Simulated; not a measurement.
# CaV2In2: relaxing a made-up structure, part 2 of 2

This structure for CaV2In2 is made up. Its elements were placed in a known structure type with a cell scaled to their sizes. What cell does the guess relax to, and how far off was it?

DFT, PBEsol, plane-wave PAW, files of the set soft_1, scalar-relativistic, ferromagnetic start, cell and ions relaxed at zero pressure; PAW set soft_1 (the session's first sound run).

So far: Set-up; Relaxing cell and atoms. The relaxed cell has a = 4.410, c = 10.944 Å (conventional setting).

### 3. Bands of the relaxed cell

With the geometry fixed, one more self-consistent run, with a narrower smearing and the mesh shown in its input, gives the bands, and its pressure, and its forces where symmetry allows any, show how far the geometry depends on these settings.

This step: DFT, PBEsol, plane-wave PAW, files of the set soft_1, scalar-relativistic, no spin, bands and density of states at the relaxed cell; PAW set soft_1.

Contents of input.yaml:

```yaml
crystal:
  lattice:
    - [-2.205183806, 2.205183806, 5.4721253039]
    - [2.205183806, -2.205183806, 5.4721253039]
    - [2.205183806, 2.205183806, -5.4721253039]
  atoms:
    - { symbol: In, position: [0.25, 0.75, 0.5] }
    - { symbol: In, position: [0.75, 0.25, 0.5] }
    - { symbol: V, position: [0.579211844, 0.579211844, 0.0] }
    - { symbol: V, position: [0.420788156, 0.420788156, 0.0] }
    - { symbol: Ca, position: [0.0, 0.0, 0.0] }
kpoints:
  mp_grid: { grid: [10, 10, 10] }
  band_path:
    path:
      - [[0.0, 0.0, 0.0], [-0.5, 0.5, 0.0], [-0.5, 0.5, -0.08119841], [-0.29059921, 0.29059921, -0.29059921], [0.0, 0.0, 0.0], [0.5, 0.5, -0.5], [0.29059921, 0.70940079, -0.70940079], [0.0, 0.5, -0.5], [-0.25, 0.75, -0.25], [0.08119841, 0.91880159, -0.5], [0.5, 0.5, -0.5]]
      - [[-0.5, 0.5, 0.0], [-0.25, 0.75, -0.25]]
    npoints: 7
scf:
  occupations: { method: fermi_dirac, width: 0.03 }
  n_extra_bands: 9
hamiltonian:
  xc: pbesol
  pseudopotentials: { kind: paw, paw: { folder: soft_1 }, xc_functional: pbe }
output:
  forces: true
  stress: true
  write_bands: true
  dos: { projected: true }
  write_density: true
  write_potential: true
  elf: true
  volumetric_format: npy
```

Started as:

```sh
> dft run input.yaml --threads 4 --pin off --max-ram 8192MiB --backend cpu --events-out ev --progress --plain --runs-dir out
```

Numbers of over 12 decimals in the logs are rounded to 6 here.

Log:

```text
[...]
Crystal: 5 atoms, lattice volume = 106.440 Å³
Basis set: ecut = 420 eV, 2099 PW (Γ), exchange–correlation on 90×90×90 points (8 copies of the dense FFT grid, shifted against one another)
Bands: 40, of which v1, the nominal top of the filled ones, is band 31 counted from 1 (30 counted from 0)
Symmetry: 16 space group operations
[...]
k-points: 102 of 1000
[...]
SCF iter   1: F=—  HF=-18620.937942 eV  |F-HF|=—  |Δ(HF+E_count)|=         —  Δρ=1.19e-1  dr2=3.93e1  ethr=3.10e-3  ⟨swp⟩=7.8  Hψ=17740  notcnv=0  defer=1
[...]
SCF iter  10: F=-18614.350641 eV  HF=-18614.350641 eV  |F-HF|=9.83e-9  |Δ(HF+E_count)|=   2.60e-8  Δρ=2.90e-6  dr2=1.62e-8  ethr=1.61e-10  ⟨swp⟩=14.5  Hψ=27447  notcnv=0
SCF 1 converged in 10 iterations: F = -18614.350641 eV  dr2 = 1.62e-8
[...]
NSCF: frozen V_eff on 79 k-points
SCF converged after 10 iterations
Free energy (F): -18614.350641 eV
[...]
Internal energy: -18614.339601 eV  (E = F + TS)
E sigma→0 (E₀):  -18614.345121 eV
Entropy (-TS):   -0.011040 eV (-2.208 meV/atom)
Fermi energy:    10.903044 eV
[...]
--- Forces (eV/Å), atoms counted from 1 ---
  atom   1  In     0.00000000     0.00000000     0.00000000
  atom   2  In     0.00000000     0.00000000     0.00000000
  atom   3  V      0.00000000    -0.00000000    -0.02049482
  atom   4  V      0.00000000     0.00000000     0.02049482
  atom   5  Ca    -0.00000000     0.00000000     0.00000000
  max |Σ_I F_I| component: 1.39e-17 eV/Å
--- Stress (GPa, compression-positive) ---
       -0.028818       0.000000       0.000000
        0.000000      -0.028818       0.000000
        0.000000      -0.000000       0.041967
  P = ⅓ Tr σ = -0.0052 GPa (-0.052 kbar)
--- Band table (eV; the first three rows and the last of 102) ---
  k-point 0: bands = [... 27 lower, 9.4140, 9.6531, 9.9425, 9.9425, 10.5231, 11.9339, 12.8990, 14.2605, ... 5 higher]
  k-point 1: bands = [... 27 lower, 9.4252, 9.4277, 9.6883, 10.5371, 11.2250, 12.0273, 12.8661, 14.0186, ... 5 higher]
  k-point 2: bands = [... 27 lower, 9.4198, 9.4405, 9.5186, 10.4839, 12.2709, 12.3331, 12.7792, 12.9138, ... 5 higher]
  k-point 101: bands = [... 27 lower, 10.2453, 10.5151, 11.1753, 11.1753, 11.7603, 12.8748, 12.8854, 12.8906, ... 5 higher]
```

It took 7.7 s on 4 threads of Intel Xeon Platinum 8488C (Sapphire Rapids), shared host; peak memory 0.75 GiB.

This step gave:

| Property | Result |
| --- | --- |
| free energy | -18614.3506 eV |
| energy at zero smearing | -18614.3451 eV |
| smearing term TS | 0.01104 eV |
| Fermi energy | 10.90 eV |
| pressure | -0.005223 GPa |

bands.tsv at the labelled points (eV, zero at the Fermi level; the bands that come nearest the Fermi level along the path):

```tsv
point	band 29	band 30	band 31	band 32	band 33	band 34	band 35	band 36
Γ	-1.25	-0.96	-0.96	-0.38	1.03	2.00	3.36	3.39
X	-1.28	-0.77	-0.64	-0.33	0.36	1.75	1.83	2.14
Y	-1.54	-0.82	-0.28	-0.26	0.36	1.83	1.95	2.17
S	-0.29	-0.29	-0.10	0.93	1.36	2.00	2.38	2.63
Γ	-1.25	-0.96	-0.96	-0.38	1.03	2.00	3.36	3.39
Z	-0.39	0.27	0.27	0.86	1.97	1.98	1.99	2.83
S1	-0.29	-0.29	-0.10	0.93	1.36	2.00	2.38	2.63
N	-0.45	-0.34	0.21	0.79	1.26	1.62	2.17	2.47
P	-1.28	-0.57	-0.57	-0.38	0.36	1.14	2.14	2.61
Y1	-1.54	-0.82	-0.28	-0.26	0.36	1.83	1.95	2.17
Z	-0.39	0.27	0.27	0.86	1.97	1.98	1.99	2.83
X	-1.28	-0.77	-0.64	-0.33	0.36	1.75	1.83	2.14
P	-1.28	-0.57	-0.57	-0.38	0.36	1.14	2.14	2.61
```

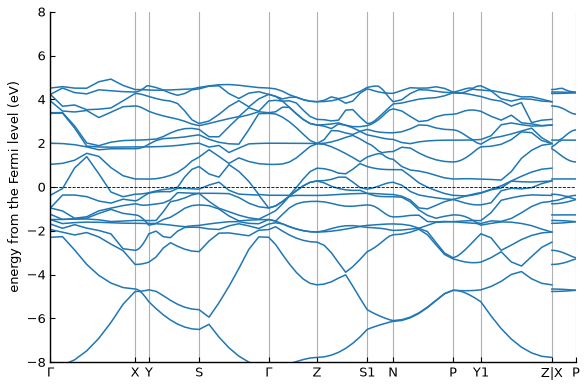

Bands along the path. 22 bands lie wholly below the window drawn.

States per cell as run, both spins, in windows of 1 eV, from dos.tsv (zero at the Fermi level):

```
from  to  total
  -8  -7   0.76
  -7  -6   0.84
  -6  -5   0.90
  -5  -4   1.01
  -4  -3   0.91
  -3  -2   2.38
  -2  -1   5.82
  -1   0   5.27
   0   1   2.69
   1   2   3.36
   2   3   3.91
```

A further 44.0 states lie below the table's range.

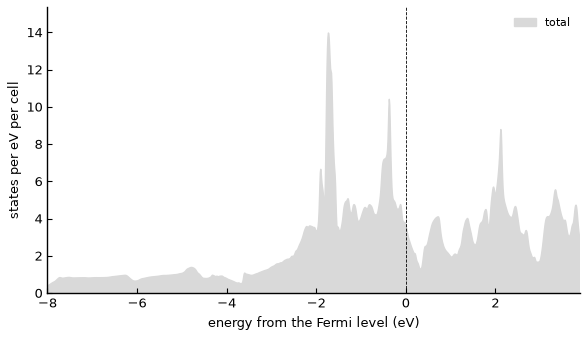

Total density of states, smoothed over about 0.04 eV.

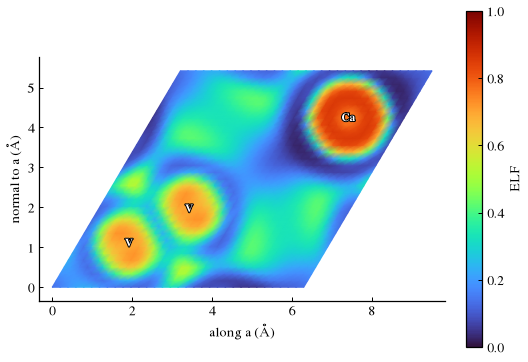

ELF in the ab plane of the cell as run, not the conventional one, at fractional z = 0.000, with atoms of V and Ca within 0.2 Å of it. It is the smooth field of the valence electrons, not physical close to the nuclei. The map starts off the cell's origin, so that atoms lie inside it.

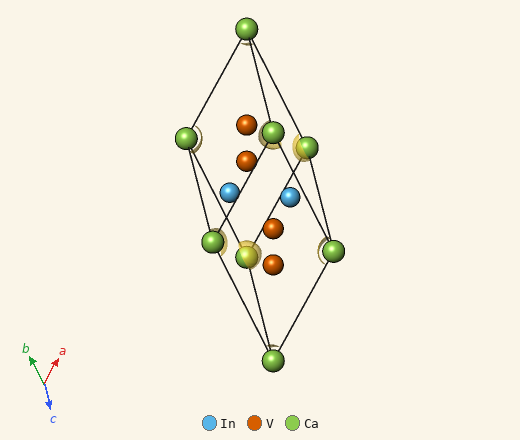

Surface of ELF = 0.78. Drawn on the cell as run, not the conventional one.

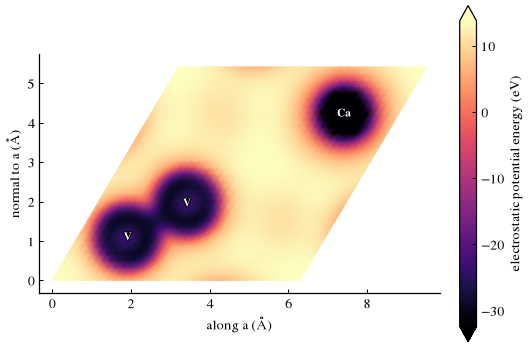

Electrostatic potential energy in the ab plane of the cell as run, not the conventional one, at fractional z = 0.000, with atoms of V and Ca within 0.2 Å of it. With pseudopotentials it is smooth inside the atoms' cores, unlike the true potential. The map starts off the cell's origin, so that atoms lie inside it.

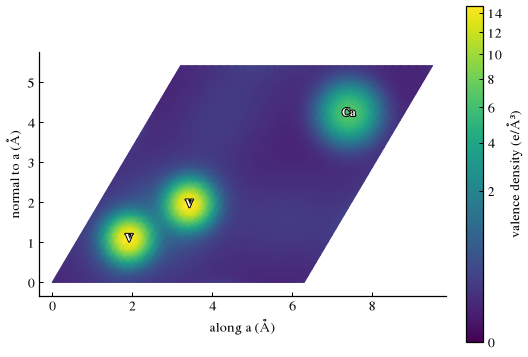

Valence density in the ab plane of the cell as run, not the conventional one, at fractional z = 0.000, with atoms of V and Ca within 0.2 Å of it. It is the smooth field of the valence electrons, not physical close to the nuclei. The map starts off the cell's origin, so that atoms lie inside it. The colour scale is stretched toward low values.

### 4. What came out

| Property | Result |
| --- | --- |
| space group, relaxed | I4/mmm |
| conventional cell | a = 4.410, b = 4.410, c = 10.944 Å; α = 90.0°, β = 90.0°, γ = 90.0° |
| volume per atom | 21.29 Å³ (guess 20.25) |
| total moment | 0.00 μB in the cell of 5 atoms |

CaV2In2 relaxes to I4/mmm with a = 4.410, b = 4.410 and c = 10.944 Å. The guessed volume was 5 % too small. The space group I4/mmm was held in the relaxation, so the end point is a stationary structure within it and may be a saddle against distortions or other arrangements. The moments died out from this one start and weren't seeded again at the relaxed cell. Bands cross the Fermi level, so it is a metal or semimetal at this level. On the 10×10×10 mesh with the narrower smearing (relaxed on 9×9×9) the largest force component is 0.020 eV/Å and the largest stress component is 0.042 GPa, against the relaxation's thresholds of 0.015 eV/Å and 0.05 GPa. The cutoff wasn't tested. A vector of the cell changed its length by 10 %, more than the volume shows. No dispersion term is used, so weakly bound directions may come out too long. Nothing here tests whether the compound is stable against decomposition.

[Logs are printed without paths, hosts, clocks, repeated set-up lines and the standing remarks that a program may print on its own settings, such as how far it seeks lower states.]

[Hosts, paths, dates, database ids (printed as entryN), source tags and the programs' standing remarks are cut or masked in the printed files.]
